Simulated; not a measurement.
Run report: WH2Cl3OF2, frequency calculation

- system: WH2Cl3OF2, multiplicity 2
- method: UKS PBE/def2-SVP

It belongs to a series of runs on one base structure; here: vibrations at the highest image of the band. Figures and captions count atoms from 1; the log counts them from 0 in places.

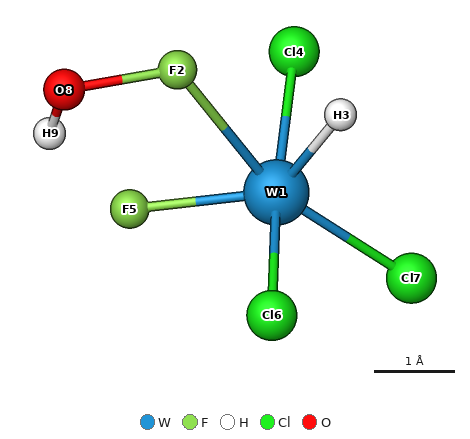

*The structure as given in the input (ball-and-stick view, seen at a tilt; atoms are numbered from 1 in the order of the input). Sticks mark near contacts.*

Bond lengths as drawn: Cl–W 2.26 to 2.32 Å, F–O 1.48 Å, F–W 1.89 to 2.42 Å, H–O 1.00 Å and H–W 1.70 Å.

**Key numbers**

- outcome: converged
- total energy: −46869.2557 eV
- mean-field energy: −46869.2557 eV
- ⟨S²⟩: 0.755
- largest force (length of the vector): 0.041 eV/Å
- hardware: 4 threads of Arm Neoverse V1, 24 GiB of memory available, shared host
- wall time: 2.5 min (CPU time 9.6 min)
- peak memory: 0.3 GiB

**The input**
```yaml
crystal:
  periodic: [false, false, false]
  atoms:
    - { symbol: W, position_ang: [-0.078841, -0.026266, -0.068512] }
    - { symbol: F, position_ang: [0.614332, 0.147054, 2.241193] }
    - { symbol: H, position_ang: [1.563522, 0.160924, 0.312821] }
    - { symbol: Cl, position_ang: [-0.20055, 2.295126, -0.024771] }
    - { symbol: F, position_ang: [-1.590776, -0.24129, 1.051671] }
    - { symbol: Cl, position_ang: [0.398085, -2.299972, -0.018902] }
    - { symbol: Cl, position_ang: [-0.054884, 0.001945, -2.325782] }
    - { symbol: O, position_ang: [-0.216372, -0.438973, 3.317267] }
    - { symbol: H, position_ang: [-1.078916, -0.399651, 2.822116] }
magnetization:
  spin_polarized: true
  initial_magnetization: 1
basis:
  gaussian: { orbitals: def2-SVP }
hamiltonian:
  xc: pbe
phonons: {}
```

Run as:
```bash
dft run input.yaml --threads 4 --pin off --max-ram 5120MiB --backend cpu --events-out ev --progress --plain --runs-dir out
```

**What the program printed**
```
Engine: dft, aarch64-unknown-linux-gnu
Functional definition: PBE
  parameter kappa = 0.804
  parameter beta = 0.06672455060314922
  exchange = pbe_x(kappa = kappa, mu = beta*pi^2/3)
  correlation = pbe_c(beta = beta)
1447 factors; their error is unknown
mean field evaluation 1: about -46862.5263 eV, gradient 4.0e1 eV
mean field evaluation 2: about -46588.8142 eV, gradient 1.9e2 eV
mean field evaluation 4: about -46834.4350 eV, gradient 8.0e1 eV
mean field evaluation 8: about -46869.2523 eV, gradient 2.9e-1 eV
mean field evaluation 16: about -46868.7473 eV, gradient 5.2e0 eV
mean field evaluation 32: about -46869.1214 eV, gradient 4.0e0 eV
mean field -46869.25566985 eV, -1722.4133767444 hartree, gradient 2.0e-5 eV, S^2 0.754566; 7 other end points of the search recorded, 0 dependent functions left out
the calculation of the forces begins
reference -46869.25573799 eV, -1722.4133792484 hartree; 47, 46 occupied and 91, 92 virtual orbitals, 1447 factors
these checks for a lower state are left out or cut short: stability, starts, cluster_reference, orbital_swaps, neighbouring_geometries, increment
1447 factors; their error is unknown
mean field -46869.25556991 eV, -1722.4133730717 hartree, gradient 1.5e-6 eV, S^2 0.754558; 0 other end points of the search recorded, 0 dependent functions left out
[... from here on the field's lines of each further geometry are left out, up to the last ...]
the calculation of the forces begins
reference -46869.25570241 eV, -1722.4133779409 hartree; 47, 46 occupied and 91, 92 virtual orbitals, 1447 factors
these checks for a lower state are left out or cut short: stability, starts, cluster_reference, orbital_swaps, neighbouring_geometries, increment
1447 factors; their error is unknown
mean field -46869.25561953 eV, -1722.4133748951 hartree, gradient 2.5e-6 eV, S^2 0.754566; 0 other end points of the search recorded, 0 dependent functions left out
the calculation of the forces begins
reference -46869.25568767 eV, -1722.4133773992 hartree; 47, 46 occupied and 91, 92 virtual orbitals, 1447 factors
WARN: phonons: modes at or below zero, which the zero-point energy, F, S and C_V leave out: 1, the lowest at -110.77 cm⁻¹. A minimum has none, and a first-order saddle one
Total energy: -46869.25573799 eV, -1722.4133792484 hartree
Atom 0 at    -0.078841    -0.026266    -0.068512 Å, force     0.003832     0.004564     0.020048 eV/Å
Atom 1 at     0.614332     0.147054     2.241193 Å, force     0.006920     0.014570    -0.034944 eV/Å
Atom 2 at     1.563522     0.160924     0.312821 Å, force    -0.000506    -0.002373    -0.004742 eV/Å
Atom 3 at    -0.200550     2.295126    -0.024771 Å, force     0.002869     0.003337     0.002557 eV/Å
Atom 4 at    -1.590776    -0.241290     1.051671 Å, force     0.000259    -0.005233    -0.006474 eV/Å
Atom 5 at     0.398085    -2.299972    -0.018902 Å, force    -0.001180     0.004505    -0.002210 eV/Å
Atom 6 at    -0.054884     0.001945    -2.325782 Å, force     0.000270    -0.005400    -0.008517 eV/Å
Atom 7 at    -0.216372    -0.438973     3.317267 Å, force    -0.021326    -0.016009     0.031332 eV/Å
Atom 8 at    -1.078916    -0.399651     2.822116 Å, force     0.008861     0.002038     0.002951 eV/Å
Dipole moment:    -0.245414    -0.037402     0.041375 e Å
Vibrations: -110.77 33.75 55.51 109.59 112.94 125.17 159.94 197.19 233.65 280.99 346.99 357.20 389.76 404.83 555.91 606.91 658.48 820.45 1375.74 2028.13 3445.41 cm⁻¹, zero-point energy 0.762413 eV
```

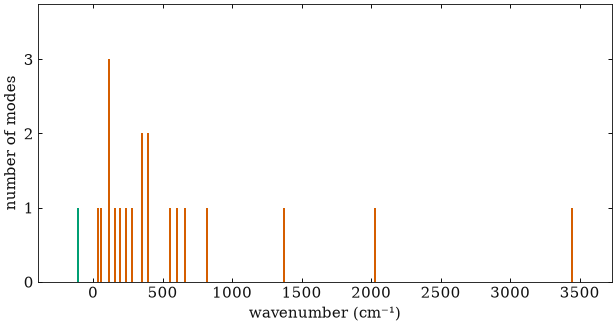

*Harmonic vibrational wavenumbers from the force constants; neighbouring modes closer than 16 cm⁻¹ are counted in one stick, and imaginary ones are drawn at negative wavenumbers.*

21 modes from 111i to 3445 cm⁻¹, 1 imaginary beyond 8i (111i cm⁻¹): a first-order saddle point, if the geometry is stationary.
